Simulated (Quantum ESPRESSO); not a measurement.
# Band extrema and thermoelectric coefficients of AlN (6H polytype, cell built by hand), part 6 of 7

Wanted: the gap, valleys, effective masses and constant-relaxation-time transport of AlN (6H polytype, cell built by hand).

Quantum ESPRESSO 7.5; DFT PBEsol, scalar-relativistic, plane waves, GBRV ultrasoft pseudopotentials.

So far, gap on the ground-state mesh (eV): step 2 (a first look on a coarse mesh) 3.67; step 3 (relaxing the structure) 3.80. The relaxed cell has a = 3.102, c = 15.116 Å (conventional setting).

**7. Effective masses**

Central differences along 13 directions give the curvature at each extremum. Two step lengths are used, which the caption names.

File bands.in:

```
 &control
  verbosity = 'high'
    calculation='bands',
    prefix='x',
    outdir='./tmp',
    pseudo_dir='./pseudo',
 /
 &system
  nbnd = 42
    ibrav=0,
    nat=12,
    ntyp=2,
    ecutwfc=45.0,
    ecutrho=270.0,
    occupations='fixed',
 /
 &electrons
  diago_full_acc = .true.
  diago_thr_init = 1.0d-9
    conv_thr=1.0d-12,
    mixing_beta=0.7,
    electron_maxstep=100,
 /
ATOMIC_SPECIES
 Al     26.9815  Al.upf
 N      14.0070  N.upf
CELL_PARAMETERS angstrom
     3.101973271    0.000000000    0.000000000
    -1.550986636    2.686387654    0.000000000
     0.000000000    0.000000000   15.116154036
ATOMIC_POSITIONS crystal
 Al     0.000000000   0.000000000   0.000127039
 Al     0.333333333   0.666666667   0.165897455
 Al     0.666666667   0.333333333   0.333041450
 Al     0.000000000   0.000000000   0.500127039
 Al     0.666666667   0.333333333   0.665897455
 Al     0.333333333   0.666666667   0.833041450
 N      0.000000000   0.000000000   0.125305106
 N      0.333333333   0.666666667   0.291759896
 N      0.666666667   0.333333333   0.458869054
 N      0.000000000   0.000000000   0.625305106
 N      0.666666667   0.333333333   0.791759896
 N      0.333333333   0.666666667   0.958869054
K_POINTS crystal
 159
   0.000000000 -0.500000000  0.000000000 1
   0.019747775 -0.509873888  0.000000000 1
   0.000000000 -0.482897925  0.000000000 1
   0.000000000 -0.500000000  0.096232425 1
   0.013963786 -0.494888900  0.000000000 1
   0.013963786 -0.519074886  0.000000000 1
   0.013963786 -0.506981893  0.068046601 1
   0.013963786 -0.506981893 -0.068046601 1
      [... 151 more points cut here ...]
```

Started as:

```console
> OMP_NUM_THREADS=1 mpirun -n 4 pw.x -nk 4 -in bands.in > bands.out
```

What it wrote:

```text
[banner, memory and clock lines left out]
Program PWSCF v.7.5

     Atomic positions and unit cell read from directory:
     ./tmp/x.save/

     Message from routine setup:
     using ibrav=0 with symmetry is DISCOURAGED, use correct ibrav instead

     G-vector sticks info

     bravais-lattice index     =            0
     lattice parameter (alat)  =       5.8619  a.u.
     unit-cell volume          =     850.0503 (a.u.)^3
     number of atoms/cell      =           12
     number of atomic types    =            2
     number of electrons       =        48.00
     number of Kohn-Sham states=           42
     kinetic-energy cutoff     =      45.0000  Ry
     charge density cutoff     =     270.0000  Ry
     Exchange-correlation= SLA  PW   PSX  PSC
                           (   1   4  10   8   0   0   0)

     celldm(1)=   5.861880  celldm(2)=   0.000000  celldm(3)=   0.000000
     celldm(4)=   0.000000  celldm(5)=   0.000000  celldm(6)=   0.000000

     crystal axes: (cart. coord. in units of alat)
               a(1) = (   1.000000   0.000000   0.000000 )
               a(2) = (  -0.500000   0.866025   0.000000 )
               a(3) = (   0.000000   0.000000   4.873077 )

     reciprocal axes: (cart. coord. in units 2 pi/alat)
               b(1) = (  1.000000  0.577350 -0.000000 )
               b(2) = (  0.000000  1.154701  0.000000 )
               b(3) = (  0.000000 -0.000000  0.205209 )

     PseudoPot. # 1 for Al read from file:
     ./pseudo/Al.upf
     Pseudo is Ultrasoft + core correction, Zval =  3.0
     Using radial grid of  893 points,  3 beta functions with:
                l(1) =   0
                l(2) =   1
                l(3) =   2
     Q(r) pseudized with  8 coefficients,  rinner =    0.900   0.900   0.900
                                                       0.900   0.900

     PseudoPot. # 2 for N  read from file:
     ./pseudo/N.upf
     Pseudo is Ultrasoft + core correction, Zval =  5.0
     Using radial grid of  729 points,  4 beta functions with:
                l(1) =   0
                l(2) =   0
                l(3) =   1
                l(4) =   1
     Q(r) pseudized with  8 coefficients,  rinner =    0.900   0.900   0.900

     atomic species   valence    mass     pseudopotential
     Al                3.00    26.98150     Al( 1.00)
     N                 5.00    14.00700     N ( 1.00)

     12 Sym. Ops. (no inversion) found ( 6 have fractional translation)

   Cartesian axes

     site n.     atom                  positions (alat units)
         1        Al     tau(   1) = (   0.0000000   0.0000000   0.0006191  )
         2        Al     tau(   2) = (  -0.0000000   0.5773503   0.8084310  )
         3        Al     tau(   3) = (   0.5000000   0.2886751   1.6229366  )
         4        Al     tau(   4) = (   0.0000000   0.0000000   2.4371575  )
         5        Al     tau(   5) = (   0.5000000   0.2886751   3.2449695  )
         6        Al     tau(   6) = (  -0.0000000   0.5773503   4.0594750  )
         7        N      tau(   7) = (   0.0000000   0.0000000   0.6106214  )
         8        N      tau(   8) = (  -0.0000000   0.5773503   1.4217684  )
         9        N      tau(   9) = (   0.5000000   0.2886751   2.2361041  )
        10        N      tau(  10) = (   0.0000000   0.0000000   3.0471598  )
        11        N      tau(  11) = (   0.5000000   0.2886751   3.8583068  )
        12        N      tau(  12) = (  -0.0000000   0.5773503   4.6726426  )

   Crystallographic axes

     site n.     atom                  positions (cryst. coord.)
         1        Al     tau(   1) = (  0.0000000  0.0000000  0.0001270  )
         2        Al     tau(   2) = (  0.3333333  0.6666667  0.1658975  )
         3        Al     tau(   3) = (  0.6666667  0.3333333  0.3330415  )
         4        Al     tau(   4) = (  0.0000000  0.0000000  0.5001270  )
         5        Al     tau(   5) = (  0.6666667  0.3333333  0.6658975  )
         6        Al     tau(   6) = (  0.3333333  0.6666667  0.8330415  )
         7        N      tau(   7) = (  0.0000000  0.0000000  0.1253051  )
         8        N      tau(   8) = (  0.3333333  0.6666667  0.2917599  )
         9        N      tau(   9) = (  0.6666667  0.3333333  0.4588691  )
        10        N      tau(  10) = (  0.0000000  0.0000000  0.6253051  )
        11        N      tau(  11) = (  0.6666667  0.3333333  0.7917599  )
        12        N      tau(  12) = (  0.3333333  0.6666667  0.9588691  )

     number of k points=   159
                       cart. coord. in units 2pi/alat
        k(    1) = (   0.0000000  -0.5773503   0.0000000), wk =   0.0125786
        k(    2) = (   0.0197478  -0.5773503   0.0000000), wk =   0.0125786
        k(    3) = (   0.0000000  -0.5576025   0.0000000), wk =   0.0125786
        k(    4) = (   0.0000000  -0.5773503   0.0197478), wk =   0.0125786
        k(    5) = (   0.0139638  -0.5633865   0.0000000), wk =   0.0125786
        k(    6) = (   0.0139638  -0.5913141   0.0000000), wk =   0.0125786
        [...]

                       cryst. coord.
        k(    1) = (   0.0000000  -0.5000000   0.0000000), wk =   0.0125786
        k(    2) = (   0.0197478  -0.5098739   0.0000000), wk =   0.0125786
        k(    3) = (   0.0000000  -0.4828979   0.0000000), wk =   0.0125786
        k(    4) = (   0.0000000  -0.5000000   0.0962324), wk =   0.0125786
        k(    5) = (   0.0139638  -0.4948889   0.0000000), wk =   0.0125786
        k(    6) = (   0.0139638  -0.5190749   0.0000000), wk =   0.0125786
        [...]

     Dense  grid:    63845 G-vectors     FFT dimensions: (  32,  32, 150)

     Smooth grid:    34693 G-vectors     FFT dimensions: (  25,  25, 128)

     Dynamical RAM for                 wfc:       2.78 MB

     Dynamical RAM for     wfc (w. buffer):       2.78 MB

     Dynamical RAM for           str. fact:       1.95 MB

     Dynamical RAM for           local pot:       0.00 MB

     Dynamical RAM for          nlocal pot:       6.74 MB

     Dynamical RAM for                qrad:       1.26 MB

     Dynamical RAM for          rho,v,vnew:       6.44 MB

     Dynamical RAM for           G-vectors:       3.92 MB

     Dynamical RAM for          h,s,v(r/c):       0.32 MB

     Dynamical RAM for          <psi|beta>:       0.07 MB

     Dynamical RAM for                 psi:       5.55 MB

     Dynamical RAM for                hpsi:       5.55 MB

     Dynamical RAM for                spsi:       5.55 MB

     Dynamical RAM for      wfcinit/wfcrot:       5.59 MB

     Dynamical RAM for           addusdens:      16.80 MB

     The potential is recalculated from file :
     ./tmp/x.save/charge-density

     Starting wfcs are   48 randomized atomic wfcs

     Band Structure Calculation
     Davidson diagonalization with overlap

     Computing kpt #:     1  of    40 on this pool

     Computing kpt #:     2  of    40 on this pool

     Computing kpt #:     3  of    40 on this pool

     Computing kpt #:     4  of    40 on this pool

     Computing kpt #:     5  of    40 on this pool

     Computing kpt #:     6  of    40 on this pool

     Computing kpt #:     7  of    40 on this pool

     Computing kpt #:     8  of    40 on this pool

     Computing kpt #:     9  of    40 on this pool

     Computing kpt #:    10  of    40 on this pool

     Computing kpt #:    11  of    40 on this pool

     Computing kpt #:    12  of    40 on this pool

     Computing kpt #:    13  of    40 on this pool

     Computing kpt #:    14  of    40 on this pool

     Computing kpt #:    15  of    40 on this pool

     Computing kpt #:    16  of    40 on this pool

[...]
Computing kpt #:    33  of    40 on this pool

     Computing kpt #:    34  of    40 on this pool

     Computing kpt #:    35  of    40 on this pool

     Computing kpt #:    36  of    40 on this pool

     Computing kpt #:    37  of    40 on this pool

     Computing kpt #:    38  of    40 on this pool

     Computing kpt #:    39  of    40 on this pool

     Computing kpt #:    40  of    40 on this pool

     ethr =  1.00E-09,  avg # of iterations = 57.5

     End of band structure calculation

          k = 0.0000-0.5774 0.0000 (  4328 PWs)   bands (ev):

    -6.1363  -6.0250  -5.9459  -5.6686  -5.6358  -5.4640   0.9613   1.2180
     1.4912   1.6991   2.2144   2.3090   4.0228   4.1619   4.9230   5.0537
     5.1627   5.1863   5.2421   5.5580   5.8667   5.9026   6.0310   6.2818
    10.5214  10.9782  12.2811  12.4442  14.0907  14.1553  14.8924  15.2783
    15.7612  16.2482  16.7501  16.7795  17.7145  17.7216  18.3053  18.8087
    18.8184  18.8791

          k = 0.0197-0.5774 0.0000 (  4326 PWs)   bands (ev):

    -6.1340  -6.0229  -5.9439  -5.6675  -5.6347  -5.4636   0.9658   1.2223
     1.4955   1.7033   2.2171   2.3121   4.0229   4.1648   4.9026   5.0342
     5.1548   5.1795   5.2373   5.5377   5.8629   5.9044   6.0286   6.2657
    10.5377  10.9964  12.2925  12.4629  14.1071  14.1696  14.8923  15.2890
    15.7513  16.2455  16.7450  16.7770  17.6925  17.7199  18.3141  18.7791
    18.8075  18.8656

          k = 0.0000-0.5576 0.0000 (  4338 PWs)   bands (ev):

    -6.1506  -6.0336  -5.9553  -5.6696  -5.6367  -5.4619   0.9721   1.2286
     1.5023   1.7091   2.2209   2.3218   3.9280   4.2448   4.9259   5.0391
     5.1614   5.1889   5.2448   5.5690   5.8688   5.9047   6.0375   6.2835
    10.5328  10.9872  12.2880  12.4500  14.0683  14.1817  14.8933  15.2867
    15.7636  16.2497  16.7459  16.7897  17.7196  17.7259  18.3074  18.7770
    18.8214  18.8821

          k = 0.0000-0.5774 0.0197 (  4348 PWs)   bands (ev):

    -6.1350  -6.0321  -5.9369  -5.6879  -5.6178  -5.4660   0.9638   1.2015
     1.5129   1.7038   2.2067   2.2969   4.0385   4.1760   4.9258   5.0373
     5.1181   5.1564   5.2759   5.5979   5.8162   5.9506   6.0306   6.2775
    10.5277  10.9618  12.2942  12.4483  14.0836  14.1351  14.9268  15.2666
    15.7898  16.1932  16.7577  16.7915  17.7260  17.7418  18.2521  18.6543
    18.8500  18.9621

     [... levels at further points cut ...]
          k = 0.0086-0.0086-0.0086 (  4351 PWs)   bands (ev):

    -8.1923  -7.8319  -7.7384  -6.8187  -6.7204  -6.0767   0.8616   2.1009
     2.3109   4.8298   5.0742   6.2191   6.2239   6.3085   6.3129   6.3975
     6.4017   6.6174   6.6206   6.6506   6.6537   6.7772   6.7853   6.8386
    10.8998  12.2196  12.4266  13.4948  13.7553  13.7943  16.6546  16.7296
    17.1639  17.7599  17.7666  17.9157  18.1051  18.1088  18.2705  18.3294
    18.3392  18.7860

     XML data file, pseudopotentials, collected wavefunctions
```

Wall time 1.9 min (4 MPI ranks of Arm Neoverse V1, shared host); peak memory 0.08 GiB.

Numbers from this step:

| Quantity | Value |
| --- | --- |
| gap | 3.678 eV |
| least direct gap at the extrema | 4.044 eV |

Principal masses from central differences at 0.008 and 0.03 1/Å; none where several bands meet, where no mass tensor could be fitted or where the gap at the point is too small for a parabola; 0.04 and 0.08 1/Å away from Γ, extrapolated to zero step, since the plane-wave count jumps with k. Band extrema:

```
      band  point  k1    k2  k3  valleys in the zone  degeneracy  E - E_VBM (eV)  direct gap there (eV)  m1 (m_e)  m2 (m_e)  m3 (m_e)  DOS mass of one valley (m_e)  conductivity mass (m_e)  non-parabolicity (1/eV)
conduction      M   0  -0.5   0                    3           1           3.678                   4.24     0.373     0.534     0.976                         0.579                    0.538                        -
conduction      Γ   0     0   0                    1           1           4.044                  4.044     0.285     0.288     0.288                         0.287                    0.287                        -
   valence      Γ   0     0   0                    1           1               0                  4.044     0.241      5.04      5.04                          1.83                    0.661                        -
```

Cartesian directions of the cell; blank where a level close by bends the branch within the step. Directional masses, by row:

```
      band  point  branch from the edge  offset from the edge (eV)  m along 100 (m_e)  m along 010 (m_e)  m along 001 (m_e)  m along 110 (m_e)  m along 101 (m_e)  m along 011 (m_e)  m along 111 (m_e)
conduction      M                     1                          0              0.373              0.534              0.976              0.439               0.54               0.69              0.538
conduction      Γ                     1                          0              0.288              0.288              0.285              0.288              0.286              0.286              0.287
   valence      Γ                     1                          0               4.26               4.26              0.239               4.26              0.454              0.454              0.696
   valence      Γ                     2                     0.0579                  -                  -               3.96                  -                  -                  -                  -
   valence      Γ                     3                     0.0579               0.29               0.29               3.96               0.29              0.538              0.538              0.418
```

Band alignment, in eV, zero at the valence-band maximum:

```
              energy (eV)
conduction M         3.68
conduction Γ         4.04
   valence Γ         0.00
   valence Γ        -0.06
   valence Γ        -0.06
```

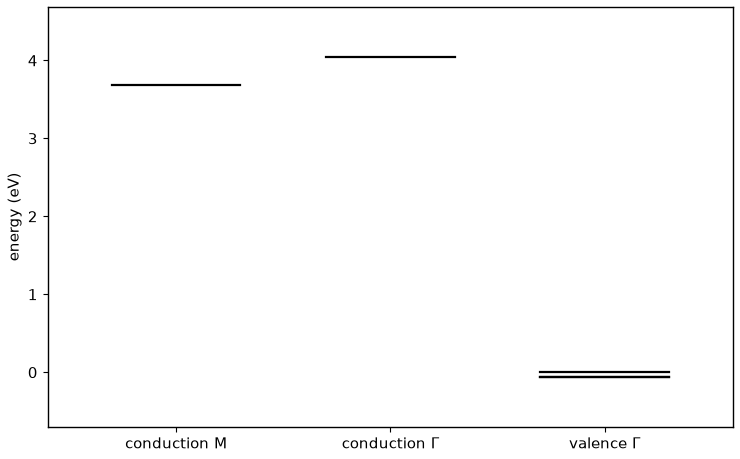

Band alignment.

The refined gap is 3.678 eV, 120 meV under the value on the ground-state mesh, which misses an extremum.

(Part 6 of 7 ends here.)

[Launcher and loader lines and one remark on files are left out of these logs.]

[Logs are printed without paths, hosts, clocks, repeated set-up lines and the standing remarks that a program may print on its own settings, such as how far it seeks lower states.]

[Hosts, paths, dates, database ids (printed as entryN), source tags and the programs' standing remarks are cut or masked in the printed files.]
